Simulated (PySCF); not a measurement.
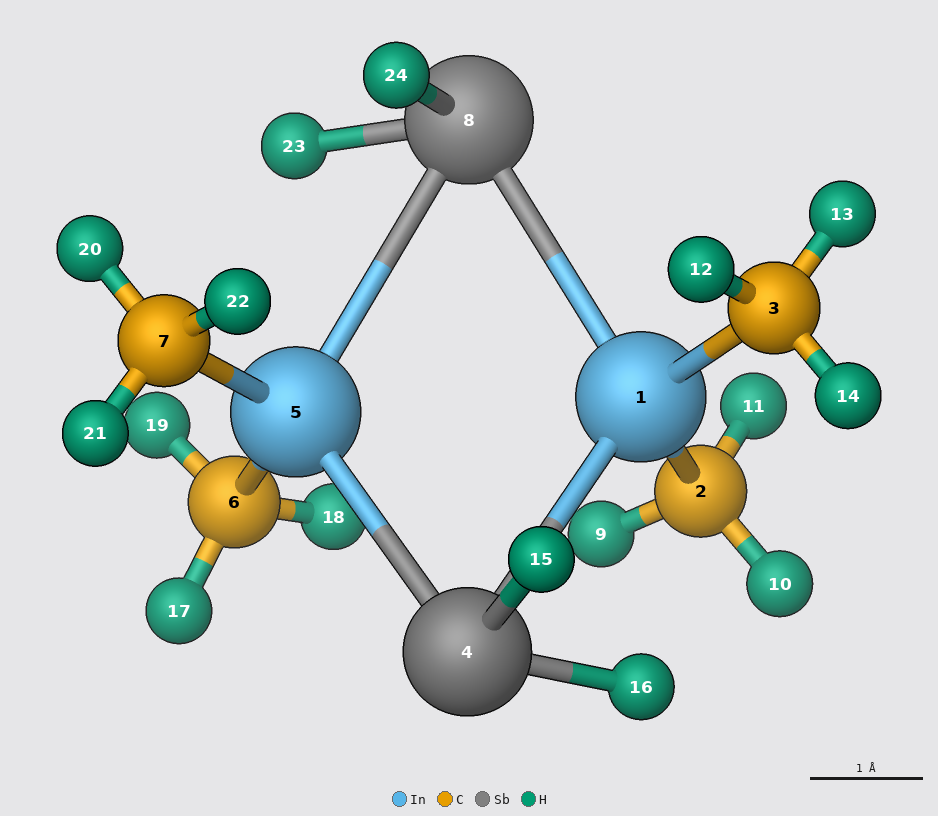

Numbered structure. Computed geometry: PBE0-D3(BJ)/def2-SVP optimisation. No frequency run is at hand to confirm it as a minimum.

> Describe the coordination of atom 3.

C3 has 4 neighbours (In1 at 2.17, H12 at 1.10, H13 at 1.10, H14 at 1.10 Å); the arrangement is tetrahedral.

> What is the geometry at C2?

C2 has 4 neighbours (In1 at 2.17, H9 at 1.10, H10 at 1.10, H11 at 1.10 Å); the arrangement is tetrahedral.

> Describe the coordination of atom 6.

C6 has 4 neighbours (In5 at 2.16, H17 at 1.10, H18 at 1.10, H19 at 1.10 Å); the arrangement is tetrahedral.

> What is the geometry at C7?

C7 has 4 neighbours (In5 at 2.16, H20 at 1.10, H21 at 1.10, H22 at 1.10 Å); the arrangement is tetrahedral.

> What is the dihedral angle In1–Sb4–In5–C6?

98° in size, that is about perpendicular.

Run time: the PBE0-D3(BJ)/def2-SVP geometry optimisation behind this (24 atoms in its input) took 14 min (wall time) on 2 threads of Intel Xeon 6975P-C, with a peak memory of 1.7 GiB. The host was shared with other jobs, which can slow a run.
